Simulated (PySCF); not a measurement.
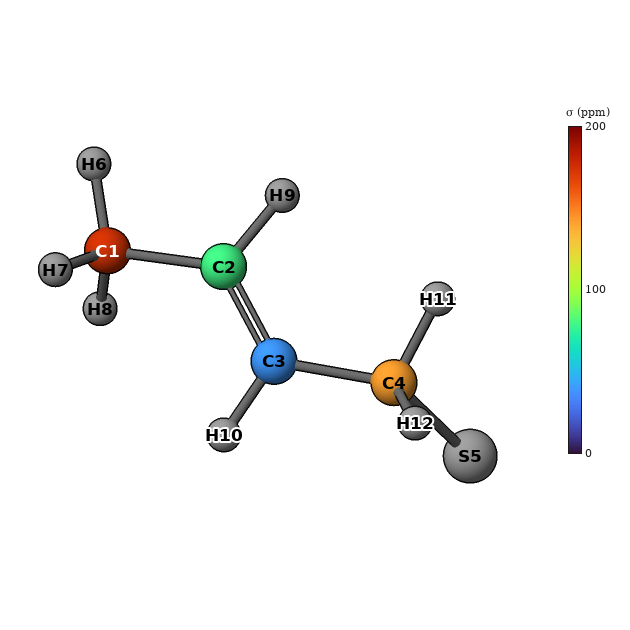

Atoms are coloured by their isotropic NMR shieldings (C only, the others grey). Charge −1, singlet. Geometry: a frame of a GFN2-xTB molecular-dynamics simulation, not a minimum. Properties computed with GIAO PBE0/pcSseg-1 NMR shielding, non-relativistic, gas phase (PySCF 2.14.0).

Question: Which C atom is the most shielded (lowest chemical shift)?

Answer: C1 (172.8 ppm).

Question: Which C atom is the least shielded (highest chemical shift)?

Answer: C3 (39.1 ppm).

Question: How wide is the range of C shifts?

Answer: 133.7 ppm.

List the isotropic NMR shieldings of the C atoms.

```json
{"atom": "C1", "σ (ppm)": "172.8"}
{"atom": "C2", "σ (ppm)": "78.9"}
{"atom": "C3", "σ (ppm)": "39.1"}
{"atom": "C4", "σ (ppm)": "141.2"}
```

Run time: the PBE0/pcSseg-1 NMR shielding run behind this (12 atoms in its input) took 24 s of wall time on one thread (processor not recorded).
